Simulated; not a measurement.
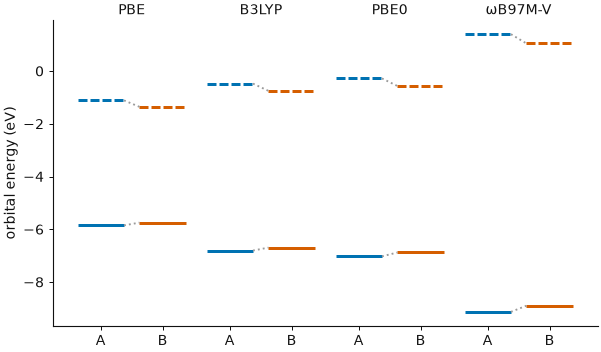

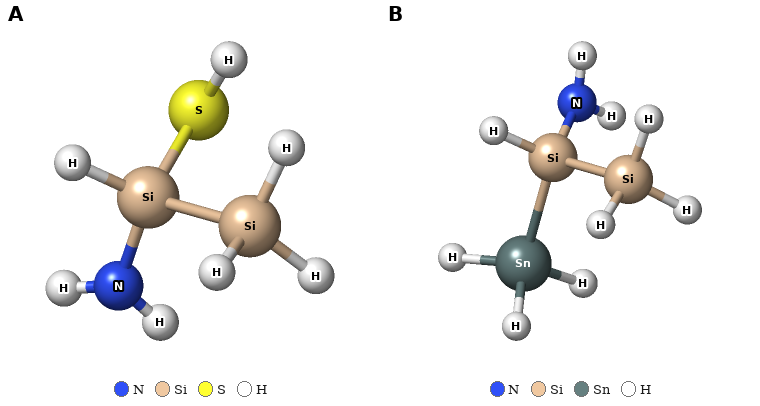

One change: A, Si₂NH₇S (SMILES N[Si@@H]([SiH3])S), becomes B, SnSi₂NH₉ (SMILES N[Si@H]([SiH3])[SnH3]). SH on Si is replaced by SnH₃. HOMO (solid) and LUMO (dashed) computed in def2-TZVPP at PBE0-D4/def2-TZVP geometries, both minima by their frequencies, gas phase. Empty levels above zero depend strongly on the basis.

### What does the change do to HOMO and LUMO?

PBE: the HOMO rises by 0.10 eV, the LUMO falls by 0.25 eV, and the separation goes from 4.74 to 4.39 eV. B3LYP: the HOMO rises by 0.11 eV, the LUMO falls by 0.27 eV, and the separation goes from 6.33 to 5.94 eV. PBE0: the HOMO rises by 0.15 eV, the LUMO falls by 0.29 eV, and the separation goes from 6.75 to 6.31 eV. ωB97M-V: the HOMO rises by 0.23 eV, the LUMO falls by 0.35 eV, and the separation goes from 10.53 to 9.94 eV.

### Do the functionals agree on the effect?

They agree on the direction for both levels; the HOMO shift lies between 0.10 and 0.23 eV and the LUMO shift between −0.35 and −0.25 eV, while the separations themselves differ by up to 5.8 eV between functionals.

Note: core potentials past krypton; spin-orbit coupling is left out, and with Sn it can shift these values.
